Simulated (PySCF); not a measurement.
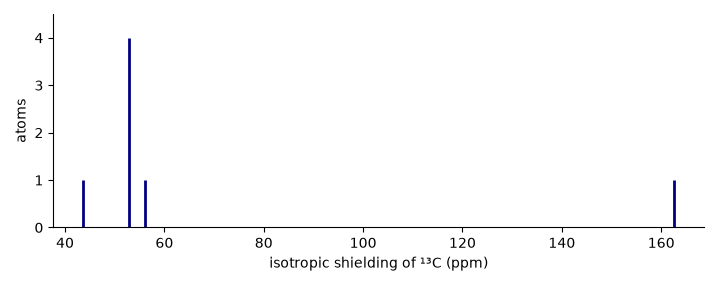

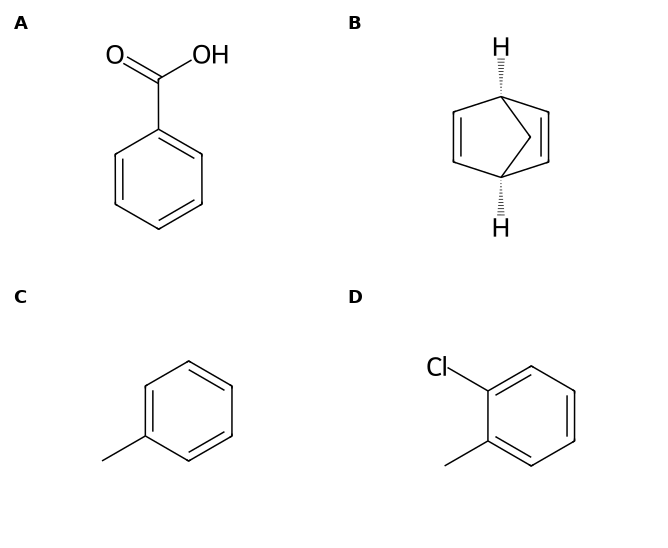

The sticks are computed shieldings of one of the molecules, for one fixed geometry (GFN2-xTB) with near-equal lines merged to their mean. Low shielding means a high chemical shift. Method: GIAO PBE0/pcSseg-1 NMR shielding, non-relativistic, gas phase (PySCF 2.14.0).

Question: Match the spectrum to a structure.

Answer: C, `Cc1ccccc1`. Its 7 C atoms give lines at 43.6, 52.8 (4 atoms), 56.2, 162.7 ppm.

Timing: 4 timed runs behind this (PBE0/pcSseg-1 NMR shielding; inputs of 15 atoms) took 16 to 26 s of wall time each, on one thread (processor not recorded).
